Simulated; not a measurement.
**Ca on Ta(110): change of the work function**

How does one ordered layer of Ca (hollow site) change the work function of Ta(110), and what dipole does each adsorbate carry?

Calculated with an electronic-structure code; plane-wave DFT, PBE, built-in PAW.

## 1. The starting structure

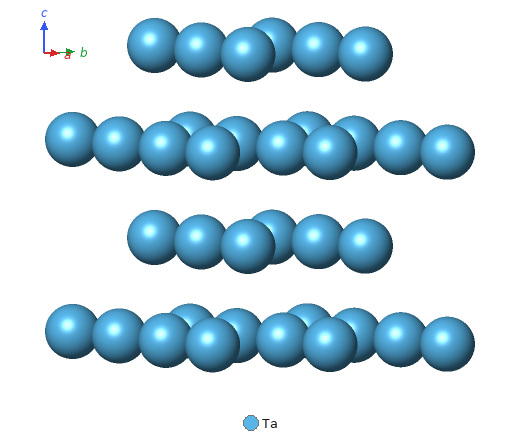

The cell as given, from the side, with the c axis up (tantalum blue). 3×2×1 cells are drawn. Some periodic images of atoms are drawn too.

The cell holds 4 atoms: 4 Ta. Its edges and angles: a = 2.867 Å, b = 2.867 Å, c = 25.022 Å, α = 90.0°, β = 90.0°, γ = 70.5°. Vacuum lies along c.

## 2. The clean slab

The bare slab comes first, as the zero from which every change is counted. The two lowest layers are held at bulk places and the upper ones relax. The dipole correction removes the false field that a one-sided slab makes across the periodic vacuum, so each face gets a flat vacuum level of its own.

The input, input.yaml:

```yaml
crystal:
  lattice:
    - [2.3405234457, -1.655, 0.0]
    - [2.3405234457, 1.655, 0.0]
    - [0.0, 0.0, 25.0215703372]
  atoms:
    - { symbol: Ta, position: [0.0, 0.0, 0.3596896549] }
    - { symbol: Ta, position: [0.5, 0.5, 0.453229885] }
    - { symbol: Ta, position: [0.0, 0.0, 0.546770115] }
    - { symbol: Ta, position: [0.5, 0.5, 0.6403103451] }
kpoints:
  mp_grid: { grid: [12, 12, 1] }
hamiltonian:
  xc: pbe
scf:
  occupations: { method: fermi_dirac, width: 0.1 }
  convergence: { dr2_threshold: 1.0e-08 }
efield:
  axis: 3
  dipole_correction: true
  ramp_position: 0.97
  ramp_width: 0.06
relax:
  f_tol: 0.02
  max_steps: 60
  constraints: [{ sites: [0, 1] }]
output:
  write_potential: true
  write_density: true
  volumetric_format: npy
```

Started as:

```console
dft run input.yaml --threads 4 --pin off --max-ram 6144MiB --backend cpu --events-out ev --progress --plain --runs-dir out
```

Numbers of over 12 decimals in the logs are rounded to 6 here.

Log:

```text
Engine: dft, x86_64-unknown-linux-gnu
Pseudopotentials: kind: paw
Pseudopotential: Ta, paw, valence charge 13, recommended cutoff 420 eV (normal), Ta.paw
Functional definition: PBE
  parameter kappa = 0.804
  parameter beta = 0.066725
  exchange = pbe_x(kappa = kappa, mu = beta*pi^2/3)
  correlation = pbe_c(beta = beta)
Crystal: 4 atoms, lattice volume = 193.845 Å³
Basis set: ecut = 420 eV, 3793 PW (Γ), exchange–correlation on 40×40×360 points (8 copies of the dense FFT grid, shifted against one another)
Bands: 32, of which v1, the nominal top of the filled ones, is band 26 counted from 1 (25 counted from 0)
Symmetry: 4 space group operations
k-points: 43 of 144
Non-local potential: Ta, projectors of the file, l = 0: 3, l = 1: 2, l = 2: 2, l = 3: 1
PAW form: soft (Blöchl's): semilocal exchange-correlation on the pseudo side does not see the compensation charge
PAW one-centre angular grid: Ta, 590 points (default); XC on 64 Gauss nodes
Initial density: superposition of atomic densities (neutral atoms: chi_scale 0, normalization atom), corrected by the library's trained network
Initial wavefunctions: pseudopotential atomic-orbital guess
Functional: x = pbe(κ = 0.804, μ = 0.219515), c = pbe(β = 0.066725)
SCF iter   1: F=—  HF=-39726.805781 eV  |F-HF|=—  |Δ(HF+E_count)|=         —  Δρ=5.76e-3  dr2=1.31e0  ethr=1.77e-3  p=0.000 e·Å  D=1.48e-13 V/Å  ΔV_dip=-0.00 eV  dr2_dipole=3.97e-7  V_vac-E_F(+/−)=4.99/4.99 eV  ⟨swp⟩=7.2  Hψ=6700  notcnv=0
efield: sawtooth ramp at fractional position 0.9700 (set: `efield.ramp_position`, or a place that a band, a saddle search or an elastic batch's reference lends), width 0.0600; the density the first Hamiltonian is built on has a dipole p = 0.000 e·Å; the dipole correction subtracts the counter field D = 1.48e-13 V/Å, which shifts the + side's vacuum level by -0.00 eV against the − side's; the planar-averaged density in the ramp window peaks in size at 1.7e-5 e/Å³
preconditioner: auto → LDOS  [metal: Δε(μ)=0.027 eV  Ē_g=3.845 eV  σ=0.100 eV  W_gap=0.07  n_scr=16 (ndim 8)  ℏωp=11.9 eV  f_vac=0.544  D(μ)=5.69/eV (n_scr^D=18)  β→1.0]
SCF iter   2: F=—  HF=-39726.762829 eV  |F-HF|=—  |Δ(HF+E_count)|=   4.30e-2  Δρ=1.63e-3  dr2=8.36e-3  ethr=1.77e-3  p=0.000 e·Å  D=1.67e-5 V/Å  ΔV_dip=-0.00 eV  dr2_dipole=3.15e-7  V_vac-E_F(+/−)=4.81/4.81 eV  ⟨swp⟩=1.4  Hψ=1741  notcnv=0
SCF iter   3: F=—  HF=-39726.763829 eV  |F-HF|=—  |Δ(HF+E_count)|=   9.99e-4  Δρ=5.10e-4  dr2=2.77e-3  ethr=1.61e-5  p=0.000 e·Å  D=3.06e-6 V/Å  ΔV_dip=-0.00 eV  dr2_dipole=3.36e-9  V_vac-E_F(+/−)=4.83/4.83 eV  ⟨swp⟩=2.9  Hψ=2823  notcnv=0
SCF iter   4: F=—  HF=-39726.763794 eV  |F-HF|=—  |Δ(HF+E_count)|=   3.53e-5  Δρ=1.73e-4  dr2=1.10e-4  ethr=5.34e-6  p=0.000 e·Å  D=2.16e-6 V/Å  ΔV_dip=-0.00 eV  dr2_dipole=3.47e-12  V_vac-E_F(+/−)=4.82/4.82 eV  ⟨swp⟩=2.3  Hψ=2226  notcnv=0
SCF iter   5: F=—  HF=-39726.763803 eV  |F-HF|=—  |Δ(HF+E_count)|=   9.70e-6  Δρ=5.33e-5  dr2=4.45e-6  ethr=2.12e-7  p=0.000 e·Å  D=1.35e-6 V/Å  ΔV_dip=-0.00 eV  dr2_dipole=4.13e-11  V_vac-E_F(+/−)=4.81/4.81 eV  ⟨swp⟩=2.5  Hψ=2216  notcnv=0
SCF iter   6: F=—  HF=-39726.763676 eV  |F-HF|=—  |Δ(HF+E_count)|=   1.27e-4  Δρ=2.05e-5  dr2=1.62e-6  ethr=8.57e-9  p=0.000 e·Å  D=6.92e-7 V/Å  ΔV_dip=-0.00 eV  dr2_dipole=3.70e-13  V_vac-E_F(+/−)=4.81/4.81 eV  ⟨swp⟩=2.7  Hψ=2519  notcnv=0
SCF iter   7: F=—  HF=-39726.763677 eV  |F-HF|=—  |Δ(HF+E_count)|=   4.16e-7  Δρ=5.04e-6  dr2=4.42e-8  ethr=3.12e-9  p=0.000 e·Å  D=3.02e-7 V/Å  ΔV_dip=-0.00 eV  dr2_dipole=2.41e-12  V_vac-E_F(+/−)=4.81/4.81 eV  ⟨swp⟩=2.7  Hψ=2586  notcnv=0
SCF iter   8: F=-39726.763677 eV  HF=-39726.763677 eV  |F-HF|=1.95e-8  |Δ(HF+E_count)|=   7.50e-8  Δρ=1.58e-6  dr2=3.85e-9  ethr=1.92e-11  p=0.000 e·Å  D=1.31e-7 V/Å  ΔV_dip=-0.00 eV  dr2_dipole=1.16e-13  V_vac-E_F(+/−)=4.81/4.81 eV  ⟨swp⟩=10.9  Hψ=10426  notcnv=0
SCF 1 converged in 8 iterations: F = -39726.763677 eV  dr2 = 3.85e-9
  greatest PAW one-centre occupation: 0.999 electrons in one spin orbital (limit 2), on the Ta atom at site 0 (counted from 0), in its partial waves of l = 0
relax step   1: F+E_penalty+E_count = -39726.76367691 eV  Δ(F+E_penalty+E_count) = +0.000e0 eV  max|allowed force component| = 4.148e-1 eV/Å  Δτ_max = 0.0000 Å  (8 SCF iters, accepted)
Initial density: handed on by an earlier stage of this run
Initial wavefunctions: those handed on with the density
iter 1 solved again at ethr=2.39e-3 eV; its pass at ethr=3.10e-3 eV (dr2=1.24e0 eV) is discarded
SCF iter   1: F=—  HF=-39726.839724 eV  |F-HF|=—  |Δ(HF+E_count)|=         —  Δρ=9.90e-3  dr2=1.15e0  ethr=2.39e-3  p=0.000 e·Å  D=1.07e-6 V/Å  ΔV_dip=-0.00 eV  dr2_dipole=5.18e-3  V_vac-E_F(+/−)=4.85/4.85 eV  ⟨swp⟩=1.1  Hψ=5524  notcnv=0
efield: sawtooth ramp at fractional position 0.9700 (set: `efield.ramp_position`, or a place that a band, a saddle search or an elastic batch's reference lends), width 0.0600; the density the first Hamiltonian is built on has a dipole p = 0.000 e·Å; the dipole correction subtracts the counter field D = 1.07e-6 V/Å, which shifts the + side's vacuum level by -0.00 eV against the − side's; the planar-averaged density in the ramp window peaks in size at 9.3e-6 e/Å³
preconditioner: auto → LDOS  [metal: Δε(μ)=0.002 eV  Ē_g=3.957 eV  σ=0.100 eV  W_gap=0.00  n_scr=16 (ndim 8)  ℏωp=11.9 eV  f_vac=0.555  D(μ)=5.52/eV (n_scr^D=18)  β→1.0]
SCF iter   2: F=—  HF=-39726.769061 eV  |F-HF|=—  |Δ(HF+E_count)|=   7.07e-2  Δρ=5.59e-3  dr2=2.66e-1  ethr=2.21e-3  p=0.012 e·Å  D=1.12e-2 V/Å  ΔV_dip=-0.28 eV  dr2_dipole=6.71e-3  V_vac-E_F(+/−)=4.53/4.81 eV  ⟨swp⟩=3.0  Hψ=2184  notcnv=0
SCF iter   3: F=—  HF=-39726.745759 eV  |F-HF|=—  |Δ(HF+E_count)|=   2.33e-2  Δρ=1.82e-3  dr2=2.99e-2  ethr=5.11e-4  p=0.006 e·Å  D=5.53e-3 V/Å  ΔV_dip=-0.14 eV  dr2_dipole=1.11e-3  V_vac-E_F(+/−)=4.69/4.83 eV  ⟨swp⟩=3.1  Hψ=2953  notcnv=0
SCF iter   4: F=—  HF=-39726.742034 eV  |F-HF|=—  |Δ(HF+E_count)|=   3.73e-3  Δρ=4.37e-4  dr2=8.85e-4  ethr=5.74e-5  p=0.006 e·Å  D=5.97e-3 V/Å  ΔV_dip=-0.15 eV  dr2_dipole=2.49e-5  V_vac-E_F(+/−)=4.67/4.82 eV  ⟨swp⟩=2.3  Hψ=2120  notcnv=0
SCF iter   5: F=—  HF=-39726.742230 eV  |F-HF|=—  |Δ(HF+E_count)|=   1.97e-4  Δρ=1.47e-4  dr2=1.02e-4  ethr=1.70e-6  p=0.006 e·Å  D=5.82e-3 V/Å  ΔV_dip=-0.15 eV  dr2_dipole=1.04e-5  V_vac-E_F(+/−)=4.68/4.82 eV  ⟨swp⟩=2.2  Hψ=2055  notcnv=0
SCF iter   6: F=—  HF=-39726.742258 eV  |F-HF|=—  |Δ(HF+E_count)|=   2.78e-5  Δρ=4.67e-5  dr2=2.46e-5  ethr=1.96e-7  p=0.006 e·Å  D=5.53e-3 V/Å  ΔV_dip=-0.14 eV  dr2_dipole=6.37e-6  V_vac-E_F(+/−)=4.68/4.82 eV  ⟨swp⟩=2.4  Hψ=2093  notcnv=0
SCF iter   7: F=—  HF=-39726.742249 eV  |F-HF|=—  |Δ(HF+E_count)|=   9.06e-6  Δρ=1.67e-5  dr2=2.37e-6  ethr=4.73e-8  p=0.006 e·Å  D=5.42e-3 V/Å  ΔV_dip=-0.14 eV  dr2_dipole=1.75e-8  V_vac-E_F(+/−)=4.69/4.82 eV  ⟨swp⟩=2.3  Hψ=1815  notcnv=0
SCF iter   8: F=—  HF=-39726.742124 eV  |F-HF|=—  |Δ(HF+E_count)|=   1.25e-4  Δρ=4.56e-6  dr2=6.53e-8  ethr=4.55e-9  p=0.006 e·Å  D=5.34e-3 V/Å  ΔV_dip=-0.13 eV  dr2_dipole=2.51e-9  V_vac-E_F(+/−)=4.69/4.82 eV  ⟨swp⟩=2.0  Hψ=1829  notcnv=0
SCF iter   9: F=—  HF=-39726.742124 eV  |F-HF|=—  |Δ(HF+E_count)|=   6.06e-8  Δρ=1.58e-6  dr2=1.94e-8  ethr=1.92e-11  p=0.006 e·Å  D=5.32e-3 V/Å  ΔV_dip=-0.13 eV  dr2_dipole=5.13e-9  V_vac-E_F(+/−)=4.69/4.82 eV  ⟨swp⟩=11.3  Hψ=10969  notcnv=0
SCF iter  10: F=-39726.742124 eV  HF=-39726.742124 eV  |F-HF|=1.83e-9  |Δ(HF+E_count)|=   1.36e-8  Δρ=5.89e-7  dr2=1.35e-9  ethr=1.92e-11  p=0.006 e·Å  D=5.31e-3 V/Å  ΔV_dip=-0.13 eV  dr2_dipole=4.45e-10  V_vac-E_F(+/−)=4.69/4.82 eV  ⟨swp⟩=10.0  Hψ=9397  notcnv=0
SCF 2 converged in 10 iterations: F = -39726.742124 eV  dr2 = 1.35e-9
  greatest PAW one-centre occupation: 1.000 electrons in one spin orbital (limit 2), on the Ta atom at site 3 (counted from 0), in its partial waves of l = 0
relax step   2: F+E_penalty+E_count = -39726.74212440 eV  Δ(F+E_penalty+E_count) = +2.155e-2 eV  max|allowed force component| = 7.793e-1 eV/Å  Δτ_max = 0.1926 Å  (10 SCF iters, rejected (line search))
iter 1 solved again at ethr=8.38e-4 eV; its pass at ethr=3.10e-3 eV (dr2=4.36e-1 eV) is discarded
SCF iter   1: F=—  HF=-39726.815846 eV  |F-HF|=—  |Δ(HF+E_count)|=         —  Δρ=5.63e-3  dr2=4.24e-1  ethr=8.38e-4  p=0.006 e·Å  D=5.31e-3 V/Å  ΔV_dip=-0.13 eV  dr2_dipole=4.73e-3  V_vac-E_F(+/−)=4.67/4.80 eV  ⟨swp⟩=1.2  Hψ=4821  notcnv=0
efield: sawtooth ramp at fractional position 0.9700 (set: `efield.ramp_position`, or a place that a band, a saddle search or an elastic batch's reference lends), width 0.0600; the density the first Hamiltonian is built on has a dipole p = 0.006 e·Å; the dipole correction subtracts the counter field D = 5.31e-3 V/Å, which shifts the + side's vacuum level by -0.13 eV against the − side's; the planar-averaged density in the ramp window peaks in size at 5.6e-6 e/Å³
preconditioner: auto → LDOS  [metal: Δε(μ)=0.011 eV  Ē_g=3.847 eV  σ=0.100 eV  W_gap=0.03  n_scr=16 (ndim 8)  ℏωp=11.9 eV  f_vac=0.548  D(μ)=5.97/eV (n_scr^D=30)  β→1.0]
SCF iter   2: F=—  HF=-39726.790123 eV  |F-HF|=—  |Δ(HF+E_count)|=   2.57e-2  Δρ=3.00e-3  dr2=5.27e-2  ethr=8.15e-4  p=-0.002 e·Å  D=-1.66e-3 V/Å  ΔV_dip=0.04 eV  dr2_dipole=2.68e-3  V_vac-E_F(+/−)=4.86/4.82 eV  ⟨swp⟩=2.7  Hψ=2118  notcnv=0
SCF iter   3: F=—  HF=-39726.784844 eV  |F-HF|=—  |Δ(HF+E_count)|=   5.28e-3  Δρ=1.14e-3  dr2=1.41e-2  ethr=1.01e-4  p=0.002 e·Å  D=2.13e-3 V/Å  ΔV_dip=-0.05 eV  dr2_dipole=1.26e-3  V_vac-E_F(+/−)=4.77/4.82 eV  ⟨swp⟩=2.8  Hψ=2591  notcnv=0
SCF iter   4: F=—  HF=-39726.783327 eV  |F-HF|=—  |Δ(HF+E_count)|=   1.52e-3  Δρ=3.41e-4  dr2=1.45e-3  ethr=2.72e-5  p=0.002 e·Å  D=1.77e-3 V/Å  ΔV_dip=-0.04 eV  dr2_dipole=2.49e-4  V_vac-E_F(+/−)=4.77/4.82 eV  ⟨swp⟩=2.0  Hψ=1772  notcnv=0
SCF iter   5: F=—  HF=-39726.783267 eV  |F-HF|=—  |Δ(HF+E_count)|=   6.02e-5  Δρ=1.01e-4  dr2=7.32e-5  ethr=2.78e-6  p=0.002 e·Å  D=1.73e-3 V/Å  ΔV_dip=-0.04 eV  dr2_dipole=4.36e-6  V_vac-E_F(+/−)=4.77/4.82 eV  ⟨swp⟩=2.1  Hψ=1774  notcnv=0
SCF iter   6: F=—  HF=-39726.783246 eV  |F-HF|=—  |Δ(HF+E_count)|=   2.06e-5  Δρ=2.91e-5  dr2=2.16e-6  ethr=1.41e-7  p=0.002 e·Å  D=1.85e-3 V/Å  ΔV_dip=-0.05 eV  dr2_dipole=9.83e-8  V_vac-E_F(+/−)=4.77/4.82 eV  ⟨swp⟩=2.8  Hψ=2503  notcnv=0
SCF iter   7: F=—  HF=-39726.783127 eV  |F-HF|=—  |Δ(HF+E_count)|=   1.19e-4  Δρ=1.01e-5  dr2=3.49e-7  ethr=4.15e-9  p=0.002 e·Å  D=1.92e-3 V/Å  ΔV_dip=-0.05 eV  dr2_dipole=1.10e-8  V_vac-E_F(+/−)=4.77/4.82 eV  ⟨swp⟩=2.3  Hψ=2302  notcnv=0
SCF iter   8: F=—  HF=-39726.783127 eV  |F-HF|=—  |Δ(HF+E_count)|=   2.34e-7  Δρ=2.98e-6  dr2=4.09e-8  ethr=6.70e-10  p=0.002 e·Å  D=1.98e-3 V/Å  ΔV_dip=-0.05 eV  dr2_dipole=1.03e-10  V_vac-E_F(+/−)=4.77/4.82 eV  ⟨swp⟩=2.3  Hψ=2070  notcnv=0
SCF iter   9: F=-39726.783127 eV  HF=-39726.783127 eV  |F-HF|=3.33e-9  |Δ(HF+E_count)|=   3.84e-8  Δρ=1.03e-6  dr2=5.51e-9  ethr=1.92e-11  p=0.002 e·Å  D=1.99e-3 V/Å  ΔV_dip=-0.05 eV  dr2_dipole=6.08e-10  V_vac-E_F(+/−)=4.77/4.82 eV  ⟨swp⟩=10.8  Hψ=10451  notcnv=0
SCF 3 converged in 9 iterations: F = -39726.783127 eV  dr2 = 5.51e-9
relax step   3: F+E_penalty+E_count = -39726.78312741 eV  Δ(F+E_penalty+E_count) = -1.945e-2 eV  max|allowed force component| = 1.779e-2 eV/Å  Δτ_max = 0.0888 Å  (9 SCF iters, accepted)
NSCF: frozen V_eff on 43 k-points
the band table was solved once a step of the walk had ended and its energy, with any forces and stress, was formed, with the checks that follow a solve (7261 applications of the Hamiltonian). They found nothing against the state; the energy, forces and stress were not computed again (output.eigenvalues in the input reference)
WARN: The output density's exchange-correlation potential varies sharply where the density is thin. Do not read a vacuum level from v_tot or v_xc, or from such a field of the output density. On a cell that repeats whose density bears no net charge and no dipole along the vacuum's axis use v_es (v_loc + v_h of the components); under efield.dipole_correction with no amplitude use v_es + v_field, which holds any externa [...]
SCF converged after 9 iterations
Free energy (F): -39726.783127 eV
Harris-Foulkes:  -39726.783127 eV  (|F-HF|=3.33e-9)
Internal energy: -39726.594280 eV  (E = F + TS)
E sigma→0 (E₀):  -39726.688704 eV
Entropy (-TS):   -0.188848 eV (-47.212 meV/atom)
Fermi energy:    4.106388 eV
Dipole field:    D = 0.002028 V/Å  (p = 0.002172 e·Å, saw-weighted, corrected)
Work function:   Φ+ = 4.7668 eV   Φ− = 4.8176 eV
Levels:          The Fermi level and band energies are counted from a zero that moves with the ramp; work functions are not
--- Per-component energies (eV) ---
  E_band       = -1175.816872
  E_kinetic    = 1457.922002
  E_local      = -55624.544053  (includes V_loc(G=0)·N_el)
  E_nonlocal   = 59.651063
  E_hartree    = 27096.645873
  E_xc         = -870.143283
  E_vxc        = -811.251715  (∫ρ·V_xc dr)
  E_paw        = -33585.914433  (= ΣΔE_a)
  E_vpaw       = -450.895849  (= ΣTr[D̂ρ^β])
  E_aug_tail   = 0.000571  (compensation charges beyond the density's cutoff)
  E_efield     = 0.000002  (sawtooth field / dipole correction)
  E_vefield    = 0.002281  (∫n·V_field dr)
  E_ewald      = 21739.787978
  E_smearing   = -0.188848  (= −TS)
  E_closure    = 0.000000  (closes the sum)
  Σ components = -39726.783127   (vs F -39726.783127, Δ=0.00e0)
--- Forces (eV/Å), atoms counted from 1 ---
  atom   1  Ta     0.00000000     0.00000000     0.43128874
  atom   2  Ta     0.00000000     0.00000000    -0.43322346
  atom   3  Ta     0.00000000     0.00000000    -0.01585237
  atom   4  Ta     0.00000000     0.00000000     0.01778524
  max |Σ_I F_I| component: 1.84e-6 eV/Å
--- Band table (eV; the first three rows and the last of 43) ---
  k-point 0: bands = [... 22 lower, 3.5859, 3.8018, 3.9092, 4.4738, 4.5203, 4.6621, 5.1191, 5.3470, ... 2 higher]
  k-point 1: bands = [... 22 lower, 3.5025, 3.7840, 3.9078, 4.2606, 4.4534, 4.7338, 5.0508, 5.2065, ... 2 higher]
  k-point 2: bands = [... 22 lower, 3.3305, 3.6231, 3.8165, 3.9022, 4.1304, 4.4107, 5.2264, 5.4658, ... 2 higher]
  k-point 42: bands = [... 22 lower, 2.9030, 3.3565, 4.2352, 5.6752, 5.9858, 6.4812, 6.5254, 6.5718, ... 2 higher]
--- Relaxed structure (3 steps of the walk, 2 accepted, 0 SCFs on fresh bases) ---
  F+E_penalty+E_count = -39726.78312741 eV   max|allowed force component| = 1.779e-2 eV/Å
  atoms:
    - { symbol: Ta, position: [0.0, 0.0, 0.3596896549] }
    - { symbol: Ta, position: [0.5, 0.5, 0.453230] }
    - { symbol: Ta, position: [0.0, 0.0, 0.546866] }
    - { symbol: Ta, position: [0.5, 0.5, 0.636762] }
```

Wall time 8.7 s (4 threads of Intel Xeon 6975P-C (Granite Rapids), shared host); peak memory 0.62 GiB.

Relaxation path:

```tsv
step	energy less that of the first step (eV)	largest force component (eV/Å)
1	0.0000	0.4148
2	0.0216	0.7793
3	-0.0194	0.0178
```

Relaxation step 2 was tried and not accepted.

Forces are held to the 4 operations that the run works with; a distortion that breaks them can't arise in this run.

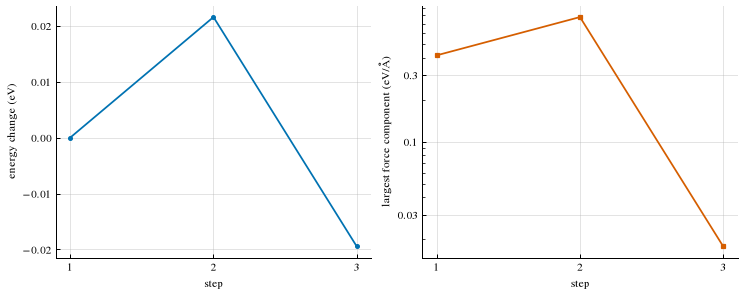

Energy and largest force along the relaxation.

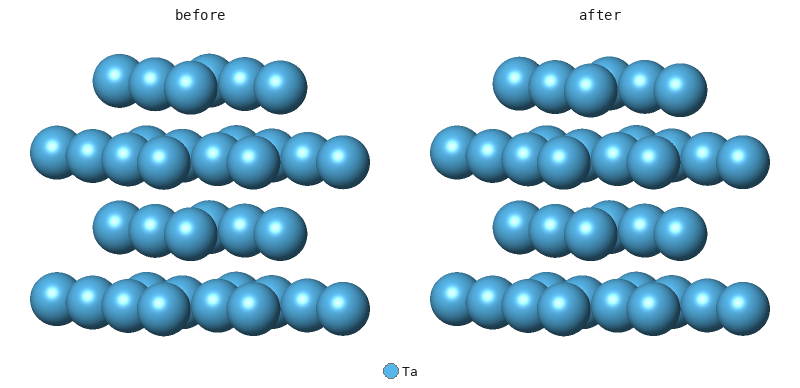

Before and after, at one scale.

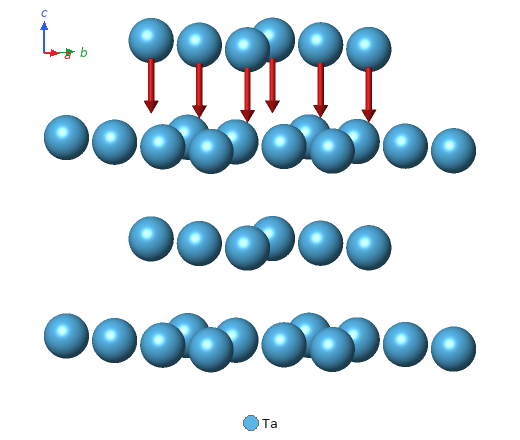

Displacements in the relaxation, exaggerated; the longest in the cell stands for 0.09 Å. 3×2×1 cells are drawn. Some periodic images of atoms are drawn too.

The atoms that moved most (Å):

```tsv
atom	dx	dy	dz	length
Ta4	0.000	0.000	-0.089	0.089
```

The relaxed structure:

```xyz
4
Lattice="2.3405 -1.6550 0.0000 2.3405 1.6550 0.0000 0.0000 0.0000 25.0216" Properties=species:S:1:pos:R:3
Ta    0.0000    0.0000    9.0000
Ta    2.3405    0.0000   11.3405
Ta    0.0000    0.0000   13.6834
Ta    2.3405    0.0000   15.9328
```

Numbers from this step:

- energy at zero smearing: -39726.6887 eV
- work function, upper face: 4.767 eV
- work function, lower face: 4.818 eV
- dipole along the normal: 0.002172 e·Å
- step between the vacuum levels: -0.05074 eV

Running mean over 2.341 Å of the planar mean; the ramp of the sawtooth is left out. The electron's electrostatic potential energy less the Fermi level by z:

```tsv
z (Å)	electron's electrostatic potential energy less the Fermi level (eV)
4	4.82
6	4.62
8	-5.19
10	-10.0
12	-9.96
14	-10.3
16	-10.1
18	3.18
20	4.75
```

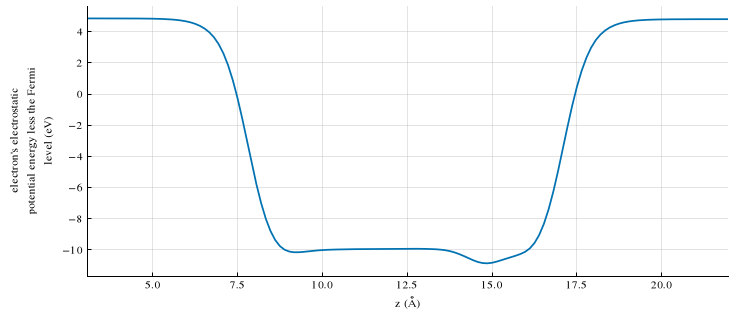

Electron's electrostatic potential energy less the Fermi level against z.

The relaxation took 3 steps and lowered the energy by 0.019 eV; the largest force on the free atoms ends at 0.018 eV/Å.

The work function of the upper face is 4.77 eV.

(Part 1 of 2 ends here.)

[Logs are printed without paths, hosts, clocks, repeated set-up lines and the standing remarks that a program may print on its own settings, such as how far it seeks lower states.]

[Hosts, paths, dates, database ids (printed as entryN), source tags and the programs' standing remarks are cut or masked in the printed files.]

[Maps of the electrostatic potential energy from the program leave out the sawtooth potential of an applied field or a dipole correction, so their vacuum need not be flat; planar profiles and work functions include it.]
